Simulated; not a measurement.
**Geometry relaxation, with input and output: AlF4**

The run: geometry relaxation of AlF4, multiplicity 2. Method and program: PBE/def2-SVP, UKS.

The geometry was optimised with PBE/def2-SVP. Figures and captions count atoms from 1; the log counts them from 0 in places.

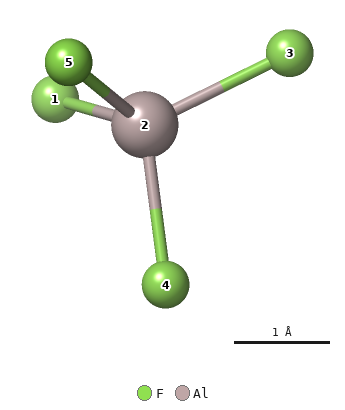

The structure as given in the input (ball-and-stick view, seen at a tilt; atoms are numbered from 1 in the order of the input). Sticks mark near contacts. Bond lengths as drawn: Al–F 1.71 Å.

### Key numbers

- outcome: converged
- total energy: −641.044581 hartree
- basis functions: 74
- largest force: 0.001 eV/Å
- ⟨S²⟩: 0.752
- SCF solution under orbital rotations: stable
- dipole moment: 0.00 D
- hardware: 1 thread of Intel Xeon @ 2.90GHz (Ice Lake), 16 GiB of memory available, shared host
- wall time: 47 s
- peak memory: 0.18 GiB

### Input
```yaml
crystal:
  periodic: [false, false, false]
  atoms:
    - {symbol: F, position_ang: [-0.102862, -0.297955, 1.682264]}
    - {symbol: Al, position_ang: [-0.000020, 0.000001, -0.000000]}
    - {symbol: F, position_ang: [-1.361035, 0.907821, -0.502857]}
    - {symbol: F, position_ang: [0.034972, -1.489614, -0.842135]}
    - {symbol: F, position_ang: [1.428846, 0.879747, -0.337272]}
basis:
  gaussian: {orbitals: def2-SVP}
total_charge: 0
magnetization: {spin_polarized: true, initial_magnetization: 1}
hamiltonian: {xc: {name: PBE}}
relax: {}
```

Command:
```bash
dft run input.yaml --threads 1 --pin off --max-ram 3480MiB --events-out events.jsonl --progress --plain --runs-dir runs
```

### Log
```
The last accepted step is kept in runs//last_step.txt (removed where the run ends without a failure and the disk answers)
Functional definition: PBE
  name "PBE"
  parameter kappa = 0.804
  parameter beta = 0.06672455060314922
  exchange = pbe_x(kappa = kappa, mu = beta*pi^2/3)
  correlation = pbe_c(beta = beta)
785 factors; their error is unknown
mean field evaluation 1: about -17439.7427 eV, gradient 3.5e1 eV
mean field evaluation 2: about -17423.3065 eV, gradient 7.8e1 eV
mean field evaluation 4: about -17441.0550 eV, gradient 2.3e1 eV
mean field evaluation 8: about -17442.8973 eV, gradient 1.2e1 eV
mean field evaluation 16: about -17443.6458 eV, gradient 3.8e-2 eV
mean field evaluation 32: about -17443.6921 eV, gradient 8.6e-5 eV
mean field evaluation 64: about -17443.0613 eV, gradient 2.4e-5 eV
mean field evaluation 96: about -17443.0612 eV, gradient 4.3e-2 eV
mean field evaluation 128: about -17443.0704 eV, gradient 3.6e-1 eV
mean field evaluation 160: about -17443.0485 eV, gradient 1.5e0 eV
mean field evaluation 192: about -17443.2645 eV, gradient 5.2e0 eV
mean field -17443.69206833 eV, -641.0438597520 hartree, gradient 2.5e-6 eV, S^2 0.751609; 21 other end points of the search recorded, 0 dependent functions left out
the calculation of the forces begins
reference -17443.69210844 eV, -641.0438612259 hartree; 25, 24 occupied and 49, 50 virtual orbitals, 785 factors
relax step   1: F+E_penalty+E_count = -17443.69206833 eV  Δ(F+E_penalty+E_count) = +0.000e0 eV  max|allowed force component| = 1.473e-1 eV/Å  Δτ_max = 0.0000 Å  (725 SCF iters, accepted)
these checks for a lower state are left out or cut short: starts, cluster_reference, orbital_swaps, neighbouring_geometries, increment
785 factors; their error is unknown
mean field -17443.69906207 eV, -641.0441167671 hartree, gradient 2.5e-6 eV, S^2 0.751606; 0 other end points of the search recorded, 0 dependent functions left out
the calculation of the forces begins
reference -17443.69910217 eV, -641.0441182409 hartree; 25, 24 occupied and 49, 50 virtual orbitals, 785 factors
relax step   2: F+E_penalty+E_count = -17443.69906207 eV  Δ(F+E_penalty+E_count) = -6.994e-3 eV  max|allowed force component| = 1.071e-1 eV/Å  Δτ_max = 0.0149 Å  (37 SCF iters, accepted)
these checks for a lower state are left out or cut short: starts, cluster_reference, orbital_swaps, neighbouring_geometries, increment
785 factors; their error is unknown
mean field evaluation 224: about -17443.7116 eV, gradient 1.1e-6 eV
mean field -17443.71161570 eV, -641.0445781045 hartree, gradient 7.6e-7 eV, S^2 0.751584; 0 other end points of the search recorded, 0 dependent functions left out
the calculation of the forces begins
reference -17443.71165592 eV, -641.0445795828 hartree; 25, 24 occupied and 49, 50 virtual orbitals, 785 factors
relax step   3: F+E_penalty+E_count = -17443.71161570 eV  Δ(F+E_penalty+E_count) = -1.255e-2 eV  max|allowed force component| = 2.073e-2 eV/Å  Δτ_max = 0.0681 Å  (36 SCF iters, accepted)
these checks for a lower state are left out or cut short: starts, cluster_reference, orbital_swaps, neighbouring_geometries, increment
785 factors; their error is unknown
mean field -17443.71165160 eV, -641.0445794238 hartree, gradient 5.9e-6 eV, S^2 0.751585; 0 other end points of the search recorded, 0 dependent functions left out
the calculation of the forces begins
reference -17443.71169182 eV, -641.0445809018 hartree; 25, 24 occupied and 49, 50 virtual orbitals, 785 factors
relax step   4: F+E_penalty+E_count = -17443.71165160 eV  Δ(F+E_penalty+E_count) = -3.590e-5 eV  max|allowed force component| = 7.867e-4 eV/Å  Δτ_max = 0.0012 Å  (27 SCF iters, accepted)
785 factors; their error is unknown
mean field evaluation 256: about -17443.7117 eV, gradient 6.5e-6 eV
mean field evaluation 288: about -17443.6396 eV, gradient 1.1e0 eV
mean field evaluation 320: about -17443.4513 eV, gradient 1.9e0 eV
mean field evaluation 352: about -17441.4292 eV, gradient 2.0e1 eV
```

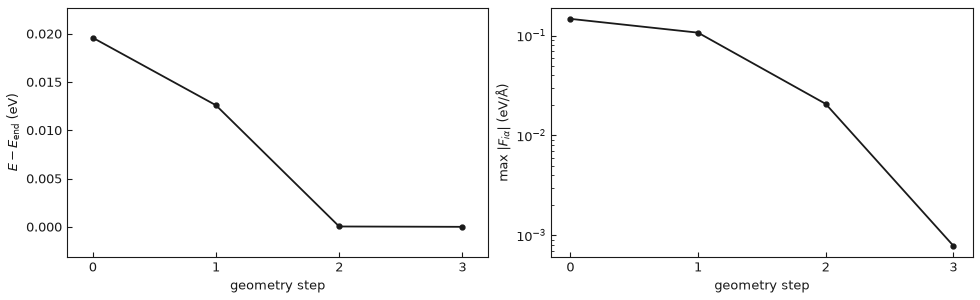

Progress of the relaxation, step by step (the first geometry is step 0 here and step 1 in the log).

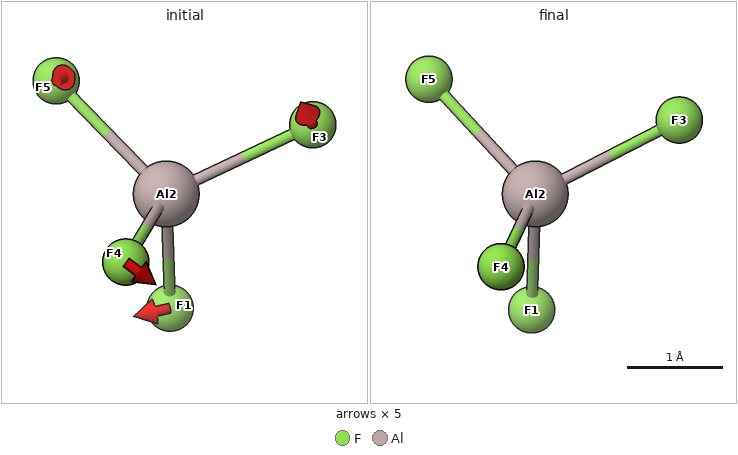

Before (left) and after (right) the relaxation, at one scale (ball-and-stick view, seen at a tilt). The red arrows give the displacements, magnified 5 times. The energy falls by 0.020 eV in 3 geometry steps. The largest force component goes from 0.15 to 0.00079 eV/Å. The largest moves after the best rigid fit, 0.082 Å, are those of F1, F3, F4 and F5. Al stays in place. Among the contacts that change: Al2–F3 1.712 → 1.716 Å. Among the angles that change: F1–Al2–F3 109.5° → 115.0°, F1–Al2–F4 109.5° → 106.8°. (Atoms are counted from 1 in the order of the input.)

```
mean field -17443.71165160 eV, -641.0445794238 hartree, gradient 5.9e-6 eV, S^2 0.751585; 14 other end points of the search recorded, 0 dependent functions left out
the calculation of the forces begins
reference -17443.71169182 eV, -641.0445809018 hartree; 25, 24 occupied and 49, 50 virtual orbitals, 785 factors
Total energy: -17443.71169182 eV, -641.0445809018 hartree
Atom 0 at    -0.031992    -0.339446     1.681318 Å, force     0.000274     0.000006    -0.000787 eV/Å
Atom 1 at    -0.000020     0.000001    -0.000000 Å, force    -0.000001     0.000000     0.000000 eV/Å
Atom 2 at    -1.334338     0.908664    -0.580520 Å, force     0.000719    -0.000420    -0.000014 eV/Å
Atom 3 at    -0.038281    -1.510883    -0.811693 Å, force    -0.000250     0.000626     0.000489 eV/Å
Atom 4 at     1.404531     0.941664    -0.289105 Å, force    -0.000743    -0.000212     0.000311 eV/Å
Dipole moment:     0.000000    -0.000000    -0.000000 e Å
```

### Trajectory as extended XYZ (Å, eV, eV/Å), 4 frames, from step=1 to step=4
```
5
Properties=species:S:1:pos:R:3:forces:R:3 step=1 energy=-17443.69207
F    -0.1029   -0.2980    1.6823    0.0960  -0.0796   0.1087
Al    0.0000    0.0000    0.0000    0.0000   0.0000   0.0000
F    -1.3610    0.9078   -0.5029   -0.0504   0.0606  -0.1455
F     0.0350   -1.4896   -0.8421   -0.1039  -0.1283  -0.0110
F     1.4288    0.8797   -0.3373    0.0583   0.1473   0.0477
5
Properties=species:S:1:pos:R:3:forces:R:3 step=2 energy=-17443.69906
F    -0.0902   -0.3057    1.6836    0.0789  -0.0582   0.0554
Al    0.0000    0.0000    0.0000    0.0000   0.0000   0.0000
F    -1.3575    0.9088   -0.5173   -0.0147   0.0315  -0.1071
F     0.0218   -1.4948   -0.8374   -0.0839  -0.0748   0.0071
F     1.4258    0.8917   -0.3289    0.0198   0.1015   0.0446
5
Properties=species:S:1:pos:R:3:forces:R:3 step=3 energy=-17443.71162
F    -0.0313   -0.3396    1.6804   -0.0009  -0.0039   0.0207
Al    0.0000    0.0000    0.0000    0.0000   0.0000   0.0000
F    -1.3334    0.9082   -0.5809   -0.0166   0.0112  -0.0066
F    -0.0389   -1.5103   -0.8110    0.0001  -0.0185  -0.0102
F     1.4035    0.9417   -0.2885    0.0175   0.0112  -0.0039
5
Properties=species:S:1:pos:R:3:forces:R:3 step=4 energy=-17443.71165
F    -0.0320   -0.3394    1.6813    0.0003   0.0000  -0.0008
Al    0.0000    0.0000    0.0000    0.0000   0.0000   0.0000
F    -1.3343    0.9087   -0.5805    0.0007  -0.0004   0.0000
F    -0.0383   -1.5109   -0.8117   -0.0003   0.0006   0.0005
F     1.4045    0.9417   -0.2891   -0.0007  -0.0002   0.0003
```

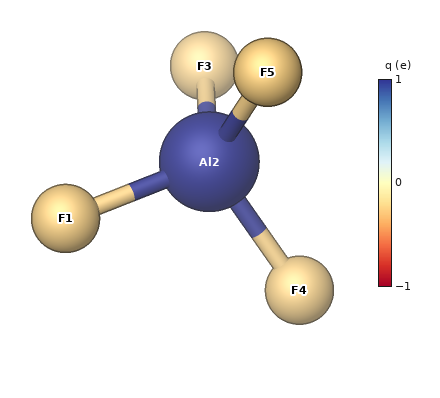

Mulliken charges, as the colour of each atom (ball-and-stick view, seen at a tilt; atoms are numbered from 1 in the order of the input; Mulliken charges depend strongly on the basis). By element: F −0.25 and Al +1.00 e.
